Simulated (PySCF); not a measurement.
# CH$_{8}$SSi: geometry relaxation

The run: geometry relaxation of CH$_{8}$SSi, SMILES [SiH4].CS. Method and program: PBE0-D3(BJ)/def2-SVPD geometry optimisation, gas phase (PySCF 2.14.0).

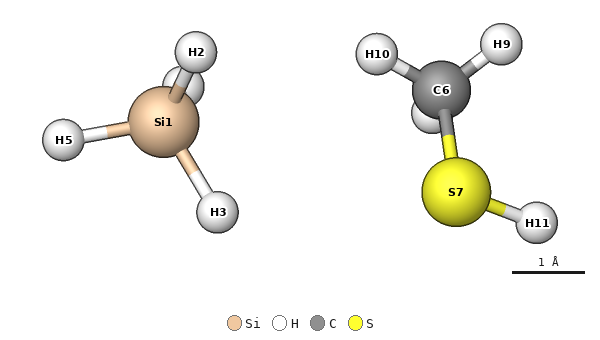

The structure as given in the input (ball-and-stick view, seen at a tilt; atoms are numbered from 1 in the order of the input).

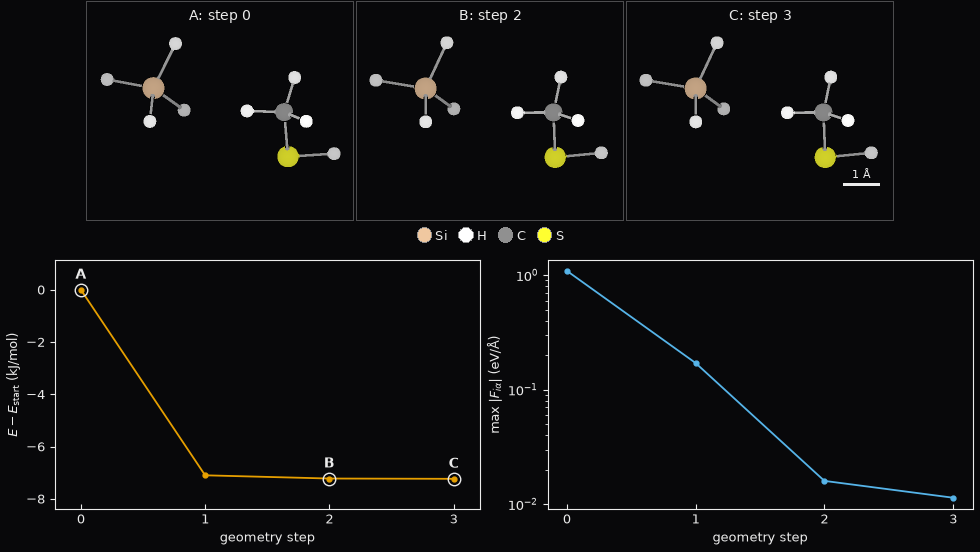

Frames of the relaxation (ball-and-stick view, seen at a tilt) above the curves, on which the letters mark them (steps are counted from 0).

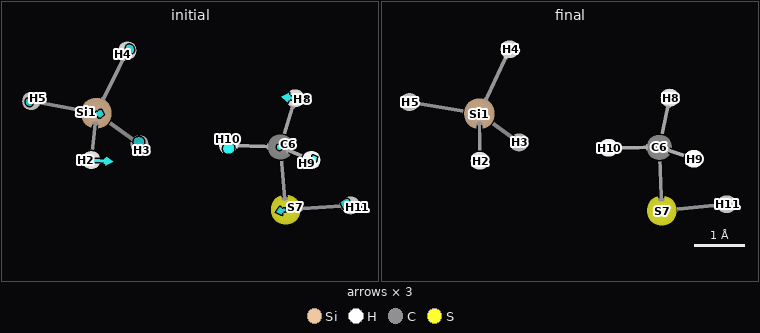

Before (left) and after (right) the relaxation, at one scale (ball-and-stick view, seen at a tilt). The teal arrows give the displacements, magnified 3 times. The atom that moves furthest after the best rigid fit is H2 (0.17 Å). By element the largest moves are H 0.17 Å, S 0.09 Å, Si 0.08 Å, C 0.05 Å. Among the contacts that change: Si1–H5 1.445 → 1.492 Å, Si1–H2 1.461 → 1.493 Å, C6–H9 1.065 → 1.097 Å, S7–H11 1.323 → 1.350 Å. Among the angles that change: H9–C6–H10 110.6° → 108.2°. The energy falls by 7.23 kJ/mol in 3 geometry steps. Largest force component: 1.1 eV/Å at the start, 0.011 eV/Å at the end. (Atoms are counted from 1 in the order of the input.)

The input and output of the run follow.

**The input**
```
{"job": {"xc": "PBE0", "basis": "def2-SVPD", "d3": "d3bj", "grid": 2, "kind": "geom", "shake": 0.01}, "charge": 0, "multiplicity": 1, "parts": [{"atoms": "0-4", "charge": 0, "multiplicity": 1}, {"atoms": "5-10", "charge": 0, "multiplicity": 1}]}
Si    -0.027926    -0.106180     0.167515
H     -0.413986    -0.998867    -0.922636
H     -0.781602     1.179047    -0.001763
H      1.427044     0.165500     0.102079
H     -0.388765    -0.699251     1.434523
C      0.882654     1.750978    -3.225923
S     -0.722487     2.565605    -3.091142
H      1.647019     2.322793    -2.683502
H      1.159997     1.652533    -4.249622
H      0.764120     0.764792    -2.761202
H     -0.387877     3.677676    -3.724194
```

The first line tells a small driver script what to run in PySCF; the rest is the geometry in Å.

Command:
```bash
OMP_NUM_THREADS=1 python <driver script> task.json out
```

**Log**
```
step   0  E = -730.01926871  max force = 0.021249
step   1  E = -730.02197297  max force = 0.003328
step   2  E = -730.02202007  max force = 0.000312
step   3  E = -730.02202435  max force = 0.000222
optimisation converged
```

**Trajectory as extended XYZ (Å, eV, eV/Å), 4 frames, from step=0 to step=3**
```
11
Properties=species:S:1:pos:R:3:forces:R:3 step=0 energy=-19864.83612
Si   -0.0279   -0.1062    0.1675   -0.0546   0.9336  -0.4086
H    -0.4140   -0.9989   -0.9226   -0.1027  -0.4259  -0.4646
H    -0.7816    1.1790   -0.0018    0.1106  -0.0875   0.0235
H     1.4270    0.1655    0.1021    0.2063   0.0039   0.0174
H    -0.3888   -0.6993    1.4345   -0.1554  -0.4167   0.8259
C     0.8827    1.7510   -3.2259   -0.1982   0.3048   1.0927
S    -0.7225    2.5656   -3.0911   -0.4709  -0.5309   0.4045
H     1.6470    2.3228   -2.6835    0.0454  -0.1276   0.0396
H     1.1600    1.6525   -4.2496    0.3561  -0.2927  -1.0871
H     0.7641    0.7648   -2.7612    0.0986  -0.0334  -0.0715
H    -0.3879    3.6777   -3.7242    0.1647   0.6726  -0.3717
11
Properties=species:S:1:pos:R:3:forces:R:3 step=1 energy=-19864.90971
Si   -0.0319    0.1117    0.2393    0.0914  -0.0584  -0.0324
H    -0.4012   -0.8241   -0.8654   -0.0038   0.0226   0.0012
H    -0.7658    1.3936    0.0806   -0.0388   0.0506  -0.0034
H     1.4404    0.3647    0.1860   -0.0317   0.0044  -0.0086
H    -0.3697   -0.5208    1.5445   -0.0186  -0.0139   0.0438
C     0.8687    1.5609   -3.2962    0.0094  -0.0241  -0.1113
S    -0.7474    2.3704   -3.1676   -0.0010   0.1712  -0.0755
H     1.6421    2.1079   -2.7459    0.0408   0.0184   0.0424
H     1.1691    1.4327   -4.3445    0.0025  -0.0022   0.0329
H     0.7552    0.5651   -2.8502   -0.0076  -0.0073   0.0190
H    -0.4170    3.5203   -3.8090   -0.0426  -0.1612   0.0920
11
Properties=species:S:1:pos:R:3:forces:R:3 step=2 energy=-19864.91099
Si   -0.0302    0.1111    0.2397    0.0085  -0.0032   0.0001
H    -0.4018   -0.8199   -0.8673   -0.0041   0.0076  -0.0029
H    -0.7686    1.3951    0.0835   -0.0023  -0.0057   0.0064
H     1.4397    0.3672    0.1829   -0.0024   0.0054  -0.0039
H    -0.3687   -0.5231    1.5468   -0.0011   0.0011   0.0009
C     0.8693    1.5607   -3.2988    0.0095  -0.0071  -0.0160
S    -0.7480    2.3716   -3.1695   -0.0001   0.0060  -0.0057
H     1.6438    2.1062   -2.7448   -0.0040  -0.0030   0.0054
H     1.1724    1.4303   -4.3452   -0.0018   0.0028   0.0044
H     0.7525    0.5659   -2.8504   -0.0002   0.0004   0.0054
H    -0.4175    3.5162   -3.8054   -0.0018  -0.0043   0.0059
11
Properties=species:S:1:pos:R:3:forces:R:3 step=3 energy=-19864.91111
Si   -0.0299    0.1118    0.2400   -0.0008   0.0003   0.0022
H    -0.4034   -0.8161   -0.8689   -0.0020   0.0035  -0.0021
H    -0.7706    1.3948    0.0879   -0.0023  -0.0011   0.0060
H     1.4393    0.3705    0.1807    0.0002   0.0035  -0.0025
H    -0.3667   -0.5245    1.5466    0.0033  -0.0008  -0.0029
C     0.8697    1.5592   -3.2997    0.0033  -0.0017  -0.0003
S    -0.7477    2.3705   -3.1710   -0.0026  -0.0114   0.0016
H     1.6434    2.1043   -2.7441   -0.0033  -0.0026   0.0007
H     1.1738    1.4291   -4.3456    0.0004   0.0011  -0.0004
H     0.7522    0.5646   -2.8506   -0.0005   0.0003  -0.0001
H    -0.4168    3.5159   -3.8039    0.0043   0.0090  -0.0021
```

**Results in brief**

```tsv
quantity	value
outcome	converged
total energy	−730.022024 hartree
dipole moment	1.49 D
point group	C1
hardware	1 CPU thread, shared host
wall time	26 s
peak memory	0.55 GiB
```

Hardware used: one thread of Arm Neoverse V1. The machine was shared with other jobs.
